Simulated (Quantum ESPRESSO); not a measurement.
# The band structure of GeI₂

A single layer of GeI₂ with a hexagonal cell, 3.5 Å from its lowest to its highest nuclei, a = 4.288 Å in the plane. The plot shows bands taken from a PBE calculation by Quantum ESPRESSO (a plane-wave cutoff of 952 eV). Dots are the computed points. Zero is the top of the valence band.

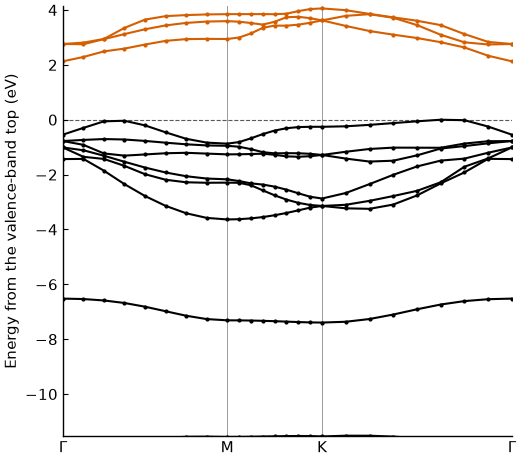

On the lines shown, the highest filled state is between Γ and K (about 38 % of the way from Γ), the lowest empty one at Γ. That makes an indirect gap of 2.13 eV. Vertical transitions start at 2.55 eV, between Γ and M (about 25 % of the way from Γ). The top valence bands (6 of them) reach down to −3.6 eV. A gap of 2.9 eV parts them from the next set. Gaps from PBE tend to fall short of measured ones, often by a third or more. Spin–orbit coupling is left out.

| point | highest filled (eV) | lowest empty (eV) | difference (eV) |
| --- | --- | --- | --- |
| Γ | −0.54 | 2.13 | 2.67 |
| M | −0.87 | 2.94 | 3.81 |
| K | −0.26 | 3.62 | 3.88 |

Wall times in the study that this comes from, which may hold more runs than are used here (Quantum ESPRESSO's pw.x, PBE, GeI2, 3 atoms, cutoff 70 Ry), all on 4 MPI ranks of Intel Xeon Platinum 8375C at 2.90GHz (Ice Lake), shared host:

| run | k-mesh | wall time |
| --- | --- | --- |
| SCF | 9×9×1 | 18 s |
| bands at fixed density | – | 13 s |

Each time is that of one step. Some steps read the files of earlier runs, which need not all be listed here.

[This study's Quantum ESPRESSO runs used version 7.5.]
